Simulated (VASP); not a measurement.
# The band structure of WSSe monolayer

WSSe monolayer, with a = 3.252 Å in the plane. These bands were computed with PBE in VASP (a plane-wave cutoff of 340 eV and 9 × 9 × 1 k-points). Dots are the computed points. Zero is the top of the valence band.

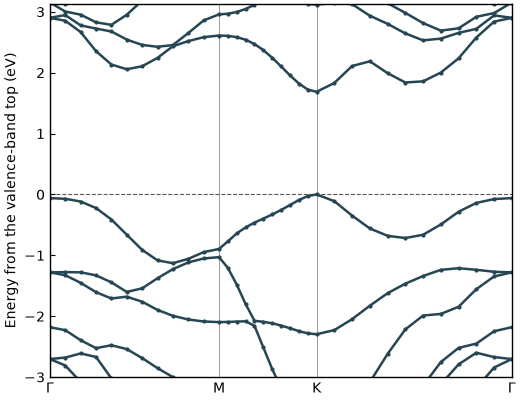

Both band edges lie at K on this path. The gap is 1.69 eV and direct on this path, to within 0.01 eV. PBE as a rule gives too small a gap, so the measured one is probably larger. Spin–orbit coupling is left out.

Run time: 32 s on 8 MPI ranks of AMD EPYC 7R43 (Zen 3), shared host (VASP, SCF and bands, PBE, WSeS, 3 atoms, k-mesh 9×9×1, cutoff 340 eV).
